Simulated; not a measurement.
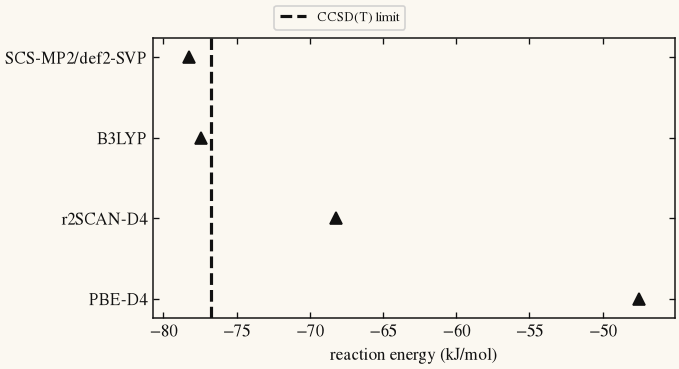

Electronic reaction energy of CH₈OSSi₂ (CO[SiH]([SiH3])S) + BH₂OCl (OBCl) → BSiH₄OCl ([SiH3]OBCl) + CH₆OSSi (CO[SiH2]S) (SMILES in brackets) at several levels (functionals in def2-TZVPP unless a basis is named), isolated molecules at PBE0-D4 triple-zeta geometries, minima by their frequencies, no zero-point or thermal terms. The line is frozen-core CCSD(T) at the basis limit (MP2 extrapolated from triple and quadruple zeta, plus CCSD(T) less MP2 in a smaller set). No dispersion term is added to B3LYP. The distance of SCS-MP2/def2-SVP to the limit includes basis error.

What range do the values span, the line included?

Answer. From −78.3 kJ/mol (SCS-MP2/def2-SVP) to −47.5 kJ/mol (PBE-D4).

What do zero-point energy and temperature add?

Answer. Zero-point change −4.7 kJ/mol; at 298.15 K and 1 bar the CCSD(T) limit plus thermal terms gives an enthalpy of reaction of −82.2 and a free energy of −83.7 kJ/mol (harmonic PBE0-D4 modes, ideal gas).

Known limits of this run: one conformer of each flexible molecule.
